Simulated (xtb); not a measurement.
**Calculation of the molecule and its ions, with input and output: C4H9Si**

System: C4H9Si, multiplicity 2.
Method: GFN1-xTB (xtb 6.7.1).

The geometry was optimised with GFN1-xTB.

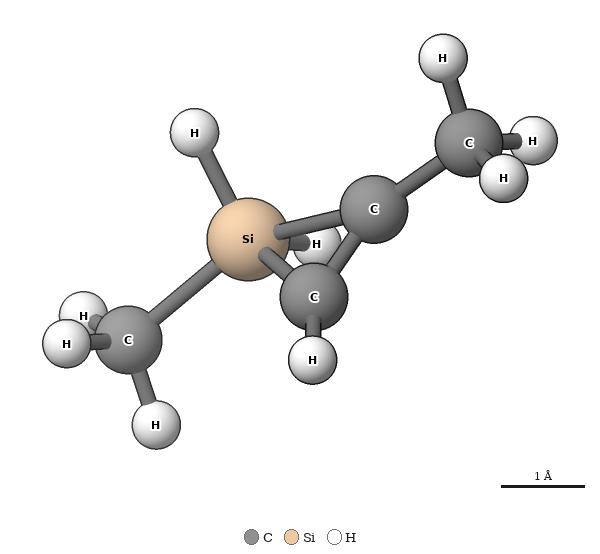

Fig. 1: The input geometry (ball-and-stick view, seen at a tilt). Bond lengths as drawn: C–C 1.31 to 1.48 Å, C–H 1.08 to 1.10 Å, C–Si 1.92 to 2.06 Å and H–Si 1.45 Å.

Key numbers

- outcome: converged
- electrons treated: 29
- total energy: −15.057654 hartree
- dispersion energy: −0.004770 hartree
- basis functions: 44
- hardware: 1 thread of Intel Xeon @ 2.70GHz, 189 GiB of memory available, shared host
- peak memory: 0.072 GiB

Notes

Settings chosen away from the usual ones: method = gfn1-xtb; task = vipea; x = {"accuracy": 0.1}; geo = {"prev": "A"}. The record of the run, not the program, notes: no spin polarisation: high-spin states lie too high.

The input (mol.xyz)
```
14

C      0.15354200     1.06404400     0.28371700
C     -0.77699600     0.34342400     0.86055500
C     -1.85418700     0.37844600     1.87566200
Si     0.32746600    -0.64957300    -0.56363600
C      1.77823700    -0.42734700    -1.82537000
H      0.51225200     2.08090800     0.35654300
H     -1.91499000     1.36981200     2.33379200
H     -2.81444000     0.14160600     1.41516000
H     -1.66305300    -0.36078500     2.65491200
H     -0.79581000    -1.05972000    -1.39111600
H      0.77429500    -1.73400100     0.29598400
H      2.72055800    -0.14555000    -1.34159300
H      1.57451300     0.34855300    -2.57230800
H      1.97861400    -1.34980800    -2.38231300
```

Command:
```bash
xtb mol.xyz --gfn 1 --uhf 1 --acc 0.1 --vipea > out.txt 2> xtb.err
```

The program's output
```
* xtb version 6.7.1
   ID    Z sym.   atoms
    1    6 C      1-3, 5
    2   14 Si     4
    3    1 H      6-14

           -------------------------------------------------
          |                Calculation Setup                |
           -------------------------------------------------

          program call               : xtb mol.xyz --gfn 1 --uhf 1 --acc 0.1 --vipea
          coordinate file            : mol.xyz
          omp threads                :                     1

           -------------------------------------------------
          |                 G F N 1 - x T B                 |
           -------------------------------------------------

      * Hamiltonian:
        H0-scaling (s, p, d)           1.850000    2.250000    2.000000
        zeta-weighting                 0.000000
      * Dispersion:
        s8                             2.400000
        a1                             0.630000
        a2                             5.000000
        s9                             0.000000
      * Repulsion:
        kExp                           1.500000
        rExp                           1.000000
      * Coulomb:
        alpha                          2.000000
        third order                    atomic
        anisotropic                    false
      * Halogen bond correction:
        rad-scale                      1.300000
        damping                        0.440000

          ...................................................
          :                      SETUP                      :
          :.................................................:
          :  # basis functions                  44          :
          :  # atomic orbitals                  43          :
          :  # shells                           29          :
          :  # electrons                        29          :
          :  # halogen bonds                     0          :
          :  max. iterations                   250          :
          :  Hamiltonian                  GFN1-xTB          :
          :  restarted?                      false          :
          :  GBSA solvation                  false          :
          :  PC potential                    false          :
          :  electronic temp.          300.0000000     K    :
          :  accuracy                    0.1000000          :
          :  -> integral cutoff          0.3500000E+02      :
          :  -> integral neglect         0.1000000E-08      :
          :  -> SCF convergence          0.1000000E-06 Eh   :
          :  -> wf. convergence          0.2000000E-05 e    :
          :  Broyden damping             0.4000000          :
          :  net charge                          0          :
          :  unpaired electrons                  1          :
          ...................................................

 iter      E             dE          RMSdq      gap      omega  full diag
   1    -15.2436070 -0.152436E+02  0.804E+00    3.12       0.0  T
   2    -15.2759099 -0.323030E-01  0.485E+00    2.88       1.0  T
   3    -15.2662511  0.965880E-02  0.130E+00    2.97       1.0  T
   4    -15.2799572 -0.137061E-01  0.222E-01    2.92       1.0  T
   5    -15.2801905 -0.233218E-03  0.359E-02    2.90       1.0  T
   6    -15.2802047 -0.142231E-04  0.592E-03    2.91       4.5  T
   7    -15.2802048 -0.100797E-06  0.246E-03    2.91      10.9  T
   8    -15.2802048 -0.964990E-08  0.269E-04    2.91      99.3  T
   9    -15.2802048 -0.124976E-09  0.502E-05    2.91     532.1  T
  10    -15.2802048 -0.227214E-10  0.165E-05    2.91    1615.1  T
  11    -15.2802048 -0.133049E-11  0.523E-06    2.91    5111.5  T

   *** convergence criteria satisfied after 11 iterations ***

         #    Occupation            Energy/Eh            Energy/eV
      -------------------------------------------------------------
         1        2.0000           -0.6517824             -17.7359
       ...           ...                  ...                  ...
         9        2.0000           -0.5028704             -13.6838
        10        2.0000           -0.5017156             -13.6524
        11        2.0000           -0.4634784             -12.6119
        12        2.0000           -0.4455013             -12.1227
        13        2.0000           -0.4336209             -11.7994
        14        2.0000           -0.4326203             -11.7722
        15        1.0000           -0.3517683              -9.5721 (HOMO)
        16                         -0.2448214              -6.6619 (LUMO)
        17                         -0.1580550              -4.3009
        18                         -0.1402273              -3.8158
        19                         -0.1248000              -3.3960
        20                         -0.1001396              -2.7249
       ...                                ...                  ...
        43                          1.4488427              39.4250
      -------------------------------------------------------------
                  HL-Gap            0.1069469 Eh            2.9102 eV
             Fermi-level           -0.3452446 Eh           -9.3946 eV

 SCC (total)                   0 d,  0 h,  0 min,  0.026 sec
 SCC setup                      ...        0 min,  0.000 sec (  0.886%)
 Dispersion                     ...        0 min,  0.000 sec (  0.361%)
 classical contributions        ...        0 min,  0.000 sec (  0.125%)
 integral evaluation            ...        0 min,  0.006 sec ( 22.950%)
 iterations                     ...        0 min,  0.007 sec ( 27.640%)
 molecular gradient             ...        0 min,  0.012 sec ( 46.482%)
 printout                       ...        0 min,  0.000 sec (  1.472%)

         :::::::::::::::::::::::::::::::::::::::::::::::::::::
         ::                     SUMMARY                     ::
         :::::::::::::::::::::::::::::::::::::::::::::::::::::
         :: total energy             -15.057654418954 Eh    ::
         :: gradient norm              0.000085559871 Eh/a0 ::
         :: HOMO-LUMO gap              2.910173518787 eV    ::
         ::.................................................::
         :: SCC energy               -15.280204798586 Eh    ::
         :: -> electrostatic           0.003150488151 Eh    ::
         :: repulsion energy           0.227320739946 Eh    ::
         :: dispersion energy         -0.004770360314 Eh    ::
         :: halogen bond corr.         0.000000000000 Eh    ::
         :: add. restraining           0.000000000000 Eh    ::
         :: total charge               0.000000000000 e     ::
         :::::::::::::::::::::::::::::::::::::::::::::::::::::

           -------------------------------------------------
          |        vertical delta SCC IP calculation        |
           -------------------------------------------------

 iter      E             dE          RMSdq      gap      omega  full diag
   1    -14.7888587 -0.147889E+02  0.112E+00    2.20       0.0  T
   2    -14.8122352 -0.233764E-01  0.789E-01    1.46       1.0  T
   3    -14.8190687 -0.683351E-02  0.532E-01    1.67       1.0  T
   4    -14.8204815 -0.141287E-02  0.352E-01    1.57       1.0  T
   5    -14.8204709  0.106631E-04  0.162E-01    1.50       1.0  T
   6    -14.8205614 -0.904958E-04  0.394E-02    1.53       1.0  T
   7    -14.8205747 -0.133184E-04  0.107E-02    1.52       2.5  T
   8    -14.8205752 -0.525899E-06  0.319E-03    1.52       8.4  T
   9    -14.8205753 -0.993736E-07  0.484E-04    1.52      55.2  T
  10    -14.8205753 -0.144749E-08  0.121E-04    1.52     221.7  T
  11    -14.8205753 -0.593587E-10  0.224E-05    1.52    1192.3  T
  12    -14.8205753  0.513367E-12  0.895E-06    1.52    2984.8  T
  13    -14.8205753 -0.157208E-11  0.292E-06    1.52    9163.0  T
     SCC iter.                  ...        0 min,  0.008 sec
     gradient                   ...        0 min,  0.012 sec
------------------------------------------------------------------------
empirical IP shift (eV):    4.8455
delta SCC IP (eV):    7.6617
------------------------------------------------------------------------
           -------------------------------------------------
          |        vertical delta SCC EA calculation        |
           -------------------------------------------------

 iter      E             dE          RMSdq      gap      omega  full diag
   1    -15.4281731 -0.154282E+02  0.218E+00    2.74       0.0  T
   2    -15.5184441 -0.902711E-01  0.110E+00    3.10       1.0  T
   3    -15.5228156 -0.437149E-02  0.844E-01    3.09       1.0  T
   4    -15.5239238 -0.110812E-02  0.486E-01    3.08       1.0  T
   5    -15.5241099 -0.186185E-03  0.156E-01    3.07       1.0  T
   6    -15.5241164 -0.648062E-05  0.506E-02    3.08       1.0  T
   7    -15.5241181 -0.169081E-05  0.294E-03    3.08       9.1  T
   8    -15.5241182 -0.667299E-07  0.118E-03    3.08      22.6  T
   9    -15.5241182 -0.378915E-08  0.190E-04    3.08     140.3  T
  10    -15.5241182 -0.129361E-09  0.398E-05    3.08     671.7  T
  11    -15.5241182 -0.642508E-11  0.151E-05    3.08    1772.0  T
  12    -15.5241182 -0.105693E-11  0.531E-06    3.08    5034.6  T
     SCC iter.                  ...        0 min,  0.007 sec
     gradient                   ...        0 min,  0.012 sec
------------------------------------------------------------------------
empirical EA shift (eV):    4.8455
delta SCC EA (eV):    1.7917
------------------------------------------------------------------------
           -------------------------------------------------
          |                Property Printout                |
           -------------------------------------------------

    * Orbital Energies and Occupations

         #    Occupation            Energy/Eh            Energy/eV
      -------------------------------------------------------------
         1        2.0000           -0.4600106             -12.5175
       ...           ...                  ...                  ...
         3        2.0000           -0.4183157             -11.3830
         4        2.0000           -0.3797398             -10.3332
         5        2.0000           -0.3582308              -9.7480
         6        2.0000           -0.3540047              -9.6330
         7        2.0000           -0.3497074              -9.5160
         8        2.0000           -0.3285409              -8.9401
         9        2.0000           -0.3284384              -8.9373
        10        2.0000           -0.3162163              -8.6047
        11        2.0000           -0.2771600              -7.5419
        12        2.0000           -0.2557595              -6.9596
        13        2.0000           -0.2351311              -6.3982
        14        2.0000           -0.2181941              -5.9374
        15        2.0000           -0.1373256              -3.7368 (HOMO)
        16                         -0.0243027              -0.6613 (LUMO)
        17                          0.0287168               0.7814
        18                          0.0418501               1.1388
        19                          0.0478878               1.3031
        20                          0.0882909               2.4025
        21                          0.0956690               2.6033
        22                          0.0993865               2.7044
        23                          0.1005515               2.7361
        24                          0.1149319               3.1275
        25                          0.1289423               3.5087
        26                          0.1410258               3.8375
       ...                                ...                  ...
        43                          1.6423349              44.6902
      -------------------------------------------------------------
                  HL-Gap            0.1130229 Eh            3.0755 eV
             Fermi-level           -0.0808142 Eh           -2.1991 eV

  Mulliken/CM5 charges         n(s)   n(p)   n(d)
     1C    -0.16051 -0.17997   1.063  3.097  0.000
     2C    -0.16089 -0.15427   1.120  3.041  0.000
     3C    -0.07164 -0.21388   0.994  3.078  0.000
     4Si   -0.08567 -0.36322   1.158  2.103  0.825
     5C    -0.19677 -0.30917   1.011  3.186  0.000
     6H    -0.05072  0.00386   1.051  0.000  0.000
     7H    -0.02145  0.03017   1.021  0.000  0.000
     8H    -0.00995  0.04190   1.010  0.000  0.000
     9H    -0.01006  0.04178   1.010  0.000  0.000
    10H    -0.10665 -0.01825   1.107  0.000  0.000
    11H    -0.10663 -0.01822   1.107  0.000  0.000
    12H    -0.00381  0.04897   1.004  0.000  0.000
    13H    -0.00380  0.04898   1.004  0.000  0.000
    14H    -0.01145  0.04131   1.011  0.000  0.000

Wiberg/Mayer (AO) data.
largest (>0.10) Wiberg bond orders for each atom

 ---------------------------------------------------------------------------
     #   Z sym  total        # sym  WBO       # sym  WBO       # sym  WBO
 ---------------------------------------------------------------------------
     1   6 C    3.935 --     2 C    1.788     4 Si   1.053     6 H    0.967
     2   6 C    3.784 --     1 C    1.788     3 C    1.011     4 Si   0.904
     3   6 C    3.984 --     2 C    1.011     7 H    0.980     9 H    0.977
                             8 H    0.977
     4  14 Si   4.932 --     1 C    1.053     5 C    0.940    11 H    0.939
                            10 H    0.939     2 C    0.904
     5   6 C    3.899 --    14 H    0.963    12 H    0.959    13 H    0.959
                             4 Si   0.940
     6   1 H    1.005 --     1 C    0.967
     7   1 H    1.011 --     3 C    0.980
     8   1 H    1.023 --     3 C    0.977
     9   1 H    1.023 --     3 C    0.977
    10   1 H    0.989 --     4 Si   0.939
    11   1 H    0.989 --     4 Si   0.939
    12   1 H    1.013 --     5 C    0.959
    13   1 H    1.013 --     5 C    0.959
    14   1 H    1.007 --     5 C    0.963
 ---------------------------------------------------------------------------

Topologies differ in total number of bonds
Writing topology from bond orders to xtbtopo.mol

 dipole moment from electron density (au)
     X       Y       Z
  -0.0282   0.3245   0.1540  total (Debye):    0.916

           -------------------------------------------------
          | TOTAL ENERGY              -15.301567799396 Eh   |
          | GRADIENT NORM               0.124211894546 Eh/α |
          | HOMO-LUMO GAP               3.075508934307 eV   |
           -------------------------------------------------

------------------------------------------------------------------------
------------------------------------------------------------------------
 total:
 *  cpu-time:     0 d,  0 h,  0 min,  0.089 sec
 * ratio c/w:     0.969 speedup
 SCF:
 *  cpu-time:     0 d,  0 h,  0 min,  0.075 sec
 * ratio c/w:     0.977 speedup
```

Standard error
```
normal termination of xtb
```
